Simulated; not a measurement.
## Geometry relaxation, with input and output: MgC₁₈ (part 1 of 3)

System: MgC₁₈ (slab, 19 atoms in the cell).
Method: DFT PBE, scalar-relativistic, plane waves, PAW, no spin polarisation.

It belongs to a series of runs on one base structure; here: end point A relaxed. Figures and captions count atoms from 1; the log counts them from 0 in places.

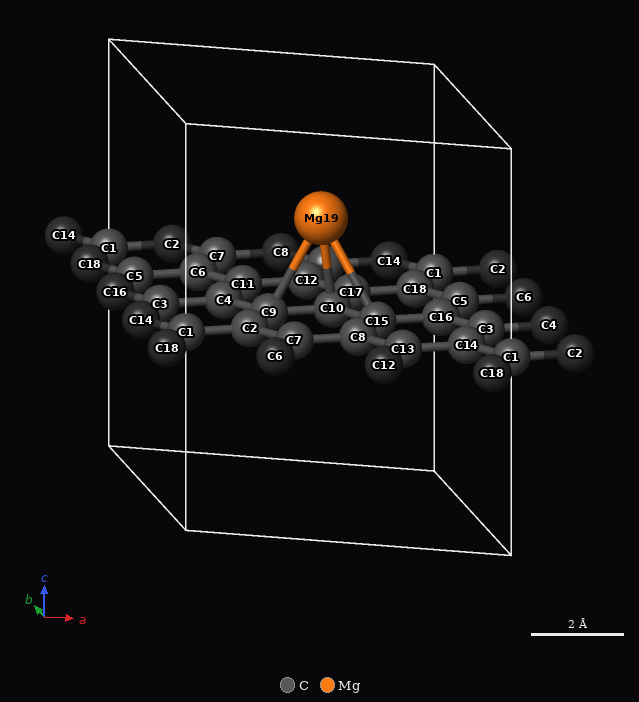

Fig. 1: The starting structure (ball-and-stick view of the cell of the calculation, with the vacuum cut short, seen slightly off an axis; neighbours outside the cell are drawn fainter; atoms are numbered from 1 in the order of the input).

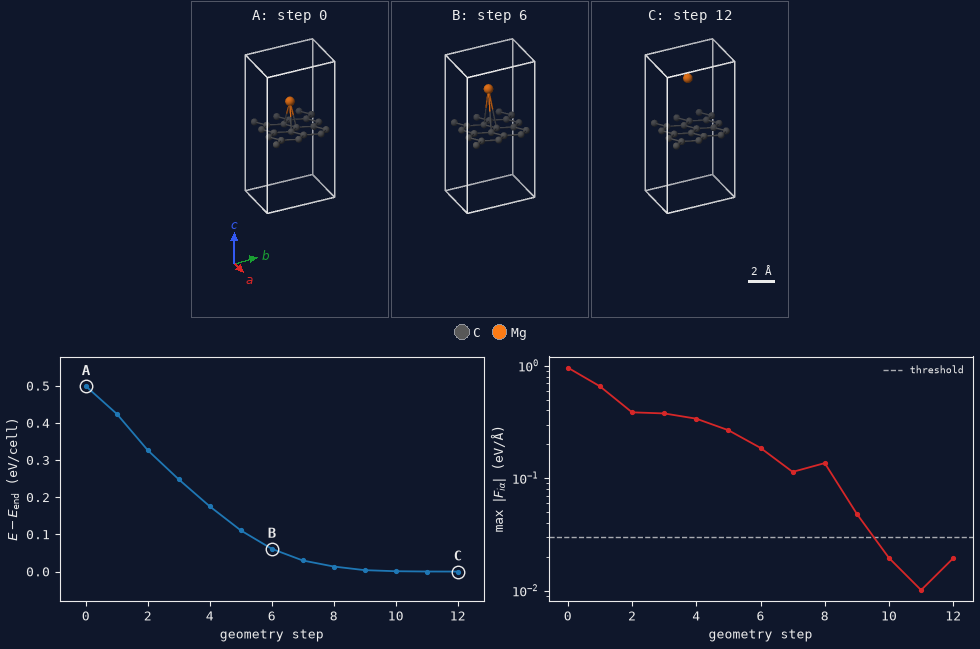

Fig. 2: Frames of the relaxation (ball-and-stick view of the cell of the calculation, with the vacuum cut short (origin shifted), seen slightly off an axis) above the curves, on which the letters mark them (the first geometry is step 0 here and step 1 in the log).

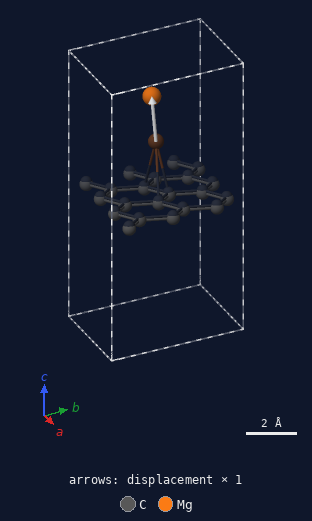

Fig. 3: Start (faint) and end (solid) with the displacements as white arrows, at true length (ball-and-stick view of the cell of the calculation, with the vacuum cut short (origin shifted), seen slightly off an axis). After 12 geometry steps the energy has fallen by 0.499 eV per cell of the calculation. The largest force component goes from 0.96 to 0.019 eV/Å. The atom that moves furthest is Mg19 (1.92 Å). Largest moves by element: Mg 1.92 Å, C 0.11 Å. The lattice vectors keep their values. Distances before and after: C10–Mg19 2.210 → 4.228 Å, C9–Mg19 2.437 → 4.322 Å, C15–Mg19 2.541 → 4.375 Å, C10–C17 1.424 → 1.412 Å. Near contacts open: C10–Mg19 (2.21 → 4.23 Å), C9–Mg19 (2.44 → 4.32 Å). (Atoms are counted from 1 in the order of the input.)

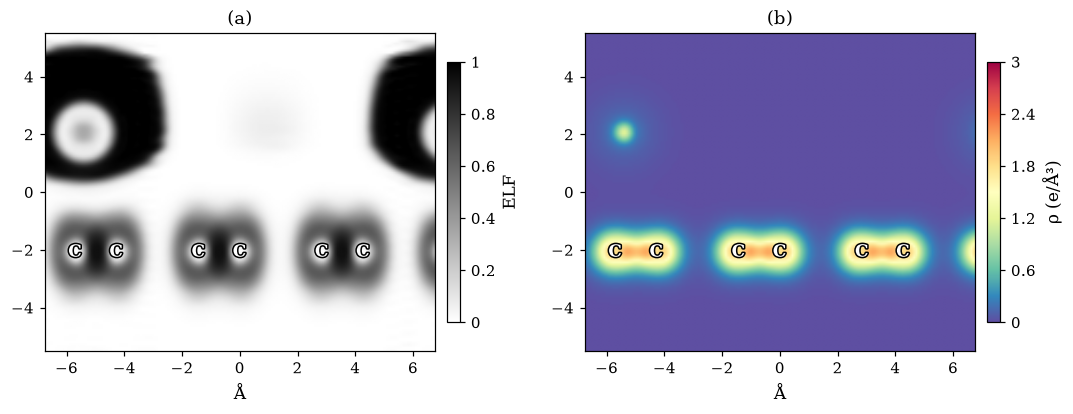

Fig. 4: (a) electron localisation function; (b) valence electron density on the (110) plane of the calculation cell, a cut from vacuum to vacuum. C–C (1.43 Å): the density is about 2 e/Å³ at the midpoint; the ELF peaks at about 0.95 between the atoms, as expected for localised, shared-pair bonding. The density dies away to nearly zero in the vacuum. In a PAW calculation such maps are meaningful between the atoms, not at the nuclei.

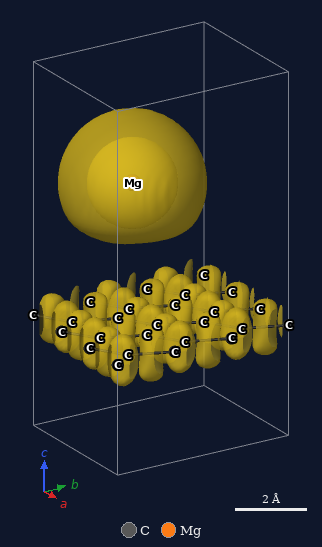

Fig. 5: Isosurface of the electron localisation function at 0.75 (yellow), seen slightly off an axis. Core shells and regions of very low density are left out. Sticks mark near contacts. Counts are for one cell; the picture repeats the cell along the surface. Along the contacts the grid gives the following. C–C (1.41 Å): the ELF peaks at about 0.95 between the atoms (a covalent bond).

These pictures come from the run below.

The input
```yaml
crystal:
  lattice:
    - [7.398, 0.0, 0.0]
    - [-3.699, 6.406856, 0.0]
    - [0.0, 0.0, 11.0]
  atoms:
    - { symbol: C, position: [0.0, 0.0, 0.0909091] }
    - { symbol: C, position: [0.2222222, 0.1111111, 0.0909091] }
    - { symbol: C, position: [0.0, 0.3333333, 0.0909091] }
    - { symbol: C, position: [0.2222222, 0.4444444, 0.0909091] }
    - { symbol: C, position: [0.0, 0.6666667, 0.0909091] }
    - { symbol: C, position: [0.2222222, 0.7777778, 0.0909091] }
    - { symbol: C, position: [0.3333333, 0.0, 0.0909091] }
    - { symbol: C, position: [0.5555556, 0.1111111, 0.0909091] }
    - { symbol: C, position: [0.3333333, 0.3333333, 0.0909091] }
    - { symbol: C, position: [0.5555556, 0.4444444, 0.0909091] }
    - { symbol: C, position: [0.3333333, 0.6666667, 0.0909091] }
    - { symbol: C, position: [0.5555556, 0.7777778, 0.0909091] }
    - { symbol: C, position: [0.6666667, 0.0, 0.0909091] }
    - { symbol: C, position: [0.8888889, 0.1111111, 0.0909091] }
    - { symbol: C, position: [0.6666667, 0.3333333, 0.0909091] }
    - { symbol: C, position: [0.8888889, 0.4444444, 0.0909091] }
    - { symbol: C, position: [0.6666667, 0.6666667, 0.0909091] }
    - { symbol: C, position: [0.8888889, 0.7777778, 0.0909091] }
    - { symbol: Mg, position: [0.5022254, 0.3660873, 0.2863636] }
basis:
  ecutwfc: 420.0
kpoints:
  mp_grid: { grid: [2, 2, 1] }
hamiltonian:
  xc: pbe
scf:
  occupations: { method: gaussian, width: 0.05 }
  lower_state_search: "off"
relax:
  f_tol: 0.03
  max_steps: 60
  adjacent_minimum: "off"
output:
  write_density: true
  write_potential: true
  elf: true
  volumetric_format: npy
```

Command:
```bash
dft run input.yaml --threads 1 --pin off --max-ram 3072MiB --backend cpu --events-out ev --progress --plain --runs-dir out
```

Output
```
Engine: dft, aarch64-unknown-linux-gnu
Pseudopotentials: kind: paw
Pseudopotential: C, paw, valence charge 4, recommended cutoff 420 eV (normal), C.paw
Pseudopotential: Mg, paw, valence charge 10, recommended cutoff 420 eV (normal), Mg.paw
Functional definition: PBE
  parameter kappa = 0.804
  parameter beta = 0.06672455060314922
  exchange = pbe_x(kappa = kappa, mu = beta*pi^2/3)
  correlation = pbe_c(beta = beta)
Crystal: 19 atoms, lattice volume = 521.377 Å³
Basis set: ecut = 420 eV, 10225 PW (Γ), exchange–correlation on 100×100×150 points (8 copies of the dense FFT grid, shifted against one another)
Bands: 60, of which v1, the nominal top of the filled ones, is band 41 counted from 1 (40 counted from 0)
Symmetry: 1 space group operations
Space group: P1 (ITA 1), of the structure as read, at distance tolerance 8.0e-5 Å
k-points: 4
Non-local potential: C, projectors of the file, l = 0: 2, l = 1: 2, l = 2: 1
Non-local potential: Mg, projectors of the file, l = 0: 3, l = 1: 2, l = 2: 1
PAW form: soft (Blöchl's): semilocal exchange-correlation on the pseudo side does not see the compensation charge
PAW one-centre angular grid: C, 110 points (default); XC on 64 Gauss nodes
PAW one-centre angular grid: Mg, 110 points (default); XC on 64 Gauss nodes
Initial density: superposition of atomic densities (neutral atoms: chi_scale 0, normalization atom), corrected by the library's trained network
Initial wavefunctions: pseudopotential atomic-orbital guess
Functional: x = pbe(κ = 0.804, μ = 0.2195149727645171), c = pbe(β = 0.06672455060314922)
SCF iter   1: F=—  HF=-6438.342806 eV  |F-HF|=—  |Δ(HF+E_count)|=         —  Δρ=6.72e-3  dr2=1.24e0  ethr=1.77e-3  ⟨swp⟩=14.8  Hψ=1842  notcnv=0  defer=23
preconditioner: auto → LDOS  [insulator: Δε(μ)=0.056 eV  Ē_g=13.553 eV  σ=0.050 eV  W_gap=0.55  n_scr=72 (ndim 8)  ℏωp=14.0 eV  f_vac=0.599  D(μ)=14.07/eV (n_scr^D=96)  ε∞_Penn≈2.1  β→1.0]
SCF iter   2: F=—  HF=-6438.363871 eV  |F-HF|=—  |Δ(HF+E_count)|=   2.11e-2  Δρ=5.33e-3  dr2=2.61e-1  ethr=1.51e-3  ⟨swp⟩=2.2  Hψ=305  notcnv=0  defer=49
SCF iter   3: F=—  HF=-6438.346923 eV  |F-HF|=—  |Δ(HF+E_count)|=   1.69e-2  Δρ=3.69e-3  dr2=3.05e-1  ethr=3.18e-4  ⟨swp⟩=2.0  Hψ=324  notcnv=0  defer=49
SCF iter   4: F=—  HF=-6438.340307 eV  |F-HF|=—  |Δ(HF+E_count)|=   6.62e-3  Δρ=1.04e-3  dr2=2.35e-2  ethr=3.18e-4  ⟨swp⟩=2.0  Hψ=201  notcnv=0  defer=49
SCF iter   5: F=—  HF=-6438.340136 eV  |F-HF|=—  |Δ(HF+E_count)|=   1.71e-4  Δρ=5.18e-4  dr2=2.40e-3  ethr=2.87e-5  ⟨swp⟩=2.0  Hψ=221  notcnv=0  defer=49
SCF iter   6: F=—  HF=-6438.340052 eV  |F-HF|=—  |Δ(HF+E_count)|=   8.45e-5  Δρ=4.09e-4  dr2=4.13e-3  ethr=2.92e-6  ⟨swp⟩=2.2  Hψ=303  notcnv=0  defer=49
SCF iter   7: F=—  HF=-6438.339946 eV  |F-HF|=—  |Δ(HF+E_count)|=   1.06e-4  Δρ=2.18e-4  dr2=7.42e-4  ethr=2.92e-6  ⟨swp⟩=1.0  Hψ=191  notcnv=0  defer=49
SCF iter   8: F=—  HF=-6438.339933 eV  |F-HF|=—  |Δ(HF+E_count)|=   1.33e-5  Δρ=1.17e-4  dr2=2.25e-4  ethr=9.04e-7  ⟨swp⟩=2.0  Hψ=202  notcnv=0  defer=49
SCF iter   9: F=-6438.339916 eV  HF=-6438.339930 eV  |F-HF|=1.38e-5  |Δ(HF+E_count)|=   2.79e-6  Δρ=3.90e-5  dr2=1.84e-5  ethr=2.74e-8  ⟨swp⟩=10.2  Hψ=1848  notcnv=0
SCF 1 converged in 9 iterations: F = -6438.339916 eV  dr2 = 1.84e-5
  greatest PAW one-centre occupation: 1.000 electrons in one spin orbital (limit 2), on the Mg atom at site 18 (counted from 0), in its partial waves of l = 0
relax step   1: F+E_penalty+E_count = -6438.33991628 eV  Δ(F+E_penalty+E_count) = +0.000e0 eV  max|allowed force component| = 9.617e-1 eV/Å  Δτ_max = 0.0000 Å  (9 SCF iters, dr2 threshold 2.25e-5 eV, accepted)
Initial density: handed on by an earlier stage of this run
Initial wavefunctions: those handed on with the density
iter 1 solved again at ethr=4.66e-4 eV; its pass at ethr=3.10e-3 eV (dr2=3.82e-1 eV) is discarded
SCF iter   1: F=—  HF=-6438.428263 eV  |F-HF|=—  |Δ(HF+E_count)|=         —  Δρ=3.70e-3  dr2=4.06e-1  ethr=4.66e-4  ⟨swp⟩=1.0  Hψ=726  notcnv=0  defer=49
preconditioner: auto → LDOS  [metal: Δε(μ)=0.033 eV  Ē_g=13.534 eV  σ=0.050 eV  W_gap=0.35  n_scr=72 (ndim 8)  ℏωp=14.0 eV  f_vac=0.592  D(μ)=23.42/eV (n_scr^D=218)  β→1.0]
SCF iter   2: F=—  HF=-6438.413471 eV  |F-HF|=—  |Δ(HF+E_count)|=   1.48e-2  Δρ=1.14e-3  dr2=3.56e-2  ethr=4.66e-4  ⟨swp⟩=2.0  Hψ=201  notcnv=0  defer=49
SCF iter   3: F=—  HF=-6438.415173 eV  |F-HF|=—  |Δ(HF+E_count)|=   1.70e-3  Δρ=6.79e-4  dr2=6.30e-3  ethr=4.34e-5  ⟨swp⟩=2.0  Hψ=272  notcnv=0  defer=49
SCF iter   4: F=—  HF=-6438.414784 eV  |F-HF|=—  |Δ(HF+E_count)|=   3.89e-4  Δρ=3.51e-4  dr2=2.50e-3  ethr=7.68e-6  ⟨swp⟩=2.2  Hψ=328  notcnv=0  defer=49
SCF iter   5: F=—  HF=-6438.414604 eV  |F-HF|=—  |Δ(HF+E_count)|=   1.80e-4  Δρ=1.30e-4  dr2=2.36e-4  ethr=3.05e-6  ⟨swp⟩=2.0  Hψ=211  notcnv=0  defer=49
SCF iter   6: F=—  HF=-6438.414585 eV  |F-HF|=—  |Δ(HF+E_count)|=   1.88e-5  Δρ=7.95e-5  dr2=8.69e-5  ethr=2.88e-7  ⟨swp⟩=2.0  Hψ=301  notcnv=0  defer=49
SCF iter   7: F=-6438.414582 eV  HF=-6438.414587 eV  |F-HF|=5.35e-6  |Δ(HF+E_count)|=   1.93e-6  Δρ=3.34e-5  dr2=8.82e-6  ethr=7.05e-8  ⟨swp⟩=11.0  Hψ=2046  notcnv=0
SCF 2 converged in 7 iterations: F = -6438.414582 eV  dr2 = 8.82e-6
relax step   2: F+E_penalty+E_count = -6438.41458186 eV  Δ(F+E_penalty+E_count) = -7.467e-2 eV  max|allowed force component| = 6.560e-1 eV/Å  Δτ_max = 0.0744 Å  (7 SCF iters, dr2 threshold 5.78e-5 eV, accepted)
iter 1 solved again at ethr=8.06e-4 eV; its pass at ethr=3.10e-3 eV (dr2=6.61e-1 eV) is discarded
SCF iter   1: F=—  HF=-6438.571244 eV  |F-HF|=—  |Δ(HF+E_count)|=         —  Δρ=5.29e-3  dr2=7.78e-1  ethr=8.06e-4  ⟨swp⟩=1.0  Hψ=959  notcnv=0  defer=28
eigensolver tolerance schedule calibrated: the retry pair's looser diagonalisation under-reported the residual by θ = 0.15 (0.26/decade); ethr = c·dr2/N_el runs at the constant in force after the calibration composes with the one it found (an armed cap, an earlier calibration), c = 1.5e-2
preconditioner: auto → LDOS  [metal: Δε(μ)=0.042 eV  Ē_g=13.482 eV  σ=0.050 eV  W_gap=0.45  n_scr=72 (ndim 8)  ℏωp=14.0 eV  f_vac=0.587  D(μ)=13.21/eV (n_scr^D=96)  β→1.0]
SCF iter   2: F=—  HF=-6438.551811 eV  |F-HF|=—  |Δ(HF+E_count)|=   1.94e-2  Δρ=4.95e-3  dr2=7.82e-1  ethr=1.43e-4  ⟨swp⟩=2.8  Hψ=303  notcnv=0  defer=43
SCF iter   3: F=—  HF=-6438.517512 eV  |F-HF|=—  |Δ(HF+E_count)|=   3.43e-2  Δρ=2.37e-3  dr2=1.30e-1  ethr=1.43e-4  ⟨swp⟩=2.0  Hψ=306  notcnv=0  defer=49
SCF iter   4: F=—  HF=-6438.512754 eV  |F-HF|=—  |Δ(HF+E_count)|=   4.76e-3  Δρ=7.33e-4  dr2=4.99e-3  ethr=2.40e-5  ⟨swp⟩=2.0  Hψ=315  notcnv=0  defer=49
SCF iter   5: F=—  HF=-6438.512631 eV  |F-HF|=—  |Δ(HF+E_count)|=   1.23e-4  Δρ=3.57e-4  dr2=9.73e-4  ethr=9.20e-7  ⟨swp⟩=2.0  Hψ=359  notcnv=0  defer=49
SCF iter   6: F=—  HF=-6438.512597 eV  |F-HF|=—  |Δ(HF+E_count)|=   3.41e-5  Δρ=2.05e-4  dr2=5.09e-4  ethr=1.79e-7  ⟨swp⟩=2.0  Hψ=333  notcnv=0  defer=49
SCF iter   7: F=—  HF=-6438.512598 eV  |F-HF|=—  |Δ(HF+E_count)|=   1.51e-6  Δρ=1.24e-4  dr2=2.14e-4  ethr=9.38e-8  ⟨swp⟩=2.0  Hψ=330  notcnv=0  defer=49
[...]
relax step   3: F+E_penalty+E_count = -6438.51255723 eV  Δ(F+E_penalty+E_count) = -9.798e-2 eV  max|allowed force component| = 3.850e-1 eV/Å  Δτ_max = 0.1914 Å  (9 SCF iters, dr2 threshold 2.69e-5 eV, accepted)
eigensolver tolerance schedule calibrated: the retry pair's looser diagonalisation under-reported the residual by θ = 0.13 (0.13/decade); ethr = c·dr2/N_el runs at the constant in force after the calibration composes with the one it found (an armed cap, an earlier calibration), c = 5.5e-2
preconditioner: auto → LDOS  [insulator: Δε(μ)=0.100 eV  Ē_g=13.481 eV  σ=0.050 eV  W_gap=0.84  n_scr=72 (ndim 8)  ℏωp=14.0 eV  f_vac=0.581  D(μ)=4.20/eV (n_scr^D=22)  ε∞_Penn≈2.1  β→1.0]
```

Cost: the PBE relaxation behind this (19 atoms in its input) needed 80 s of wall time on one thread of Arm Neoverse V2, with a peak memory of 0.61 GiB. The host was shared, and the program was a development build.
